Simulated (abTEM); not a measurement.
# GaFe₃ seen along [110] in a scanning transmission electron microscope

GaFe₃, cubic, space group Pm3̄m (No. 221), a = 3.668 Å. Multislice simulation (abTEM) with 300 keV electrons focused to a probe of 18 mrad half-angle, through 31 Å of crystal along [110], averaged over 2 snapshots of vibrating atoms. The potential is that of free atoms plus the change by bonding from a density by PBE in GPAW (a 450 eV cutoff and 6 × 6 × 6 k-points). The annular bright-field detector collects from 9 to 18 mrad. Columns that are equal by symmetry are averaged. Symbols in the lower left quarter mark the atom columns.

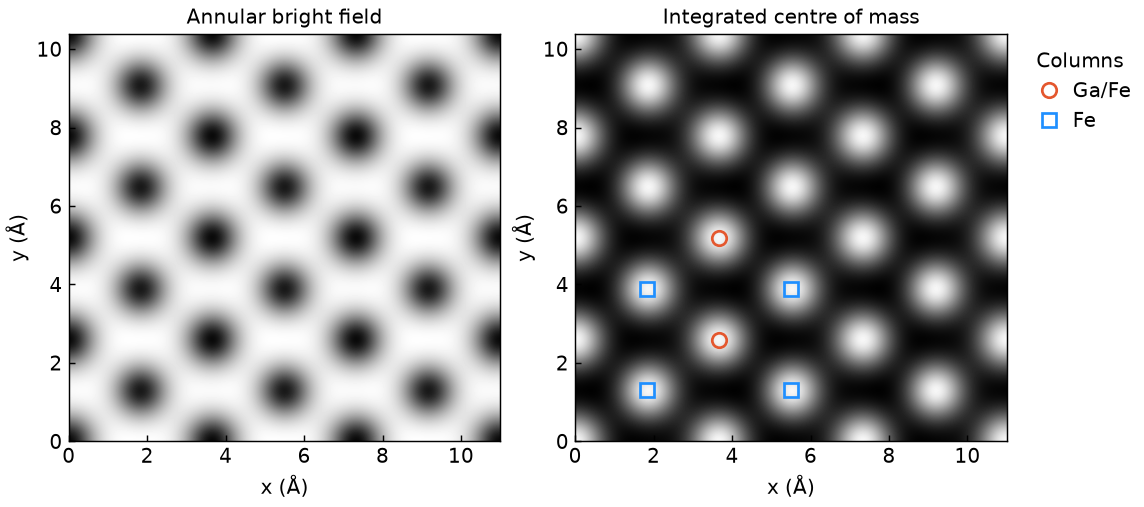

In the annular bright field atoms are dark: the Ga/Fe column lies about 30 % under the open gap and Fe about 28 %. The integrated centre-of-mass signal is built from the deflection of the beam and is bright on the atoms; here the Ga/Fe column is the brightest and Fe the faintest of the columns.

The run says nothing on whether this crystal structure is the stable one.

Cost of the run (abTEM, STEM image, GaFe3): 37 s of wall time on 1 thread of Arm Neoverse N1, shared host.
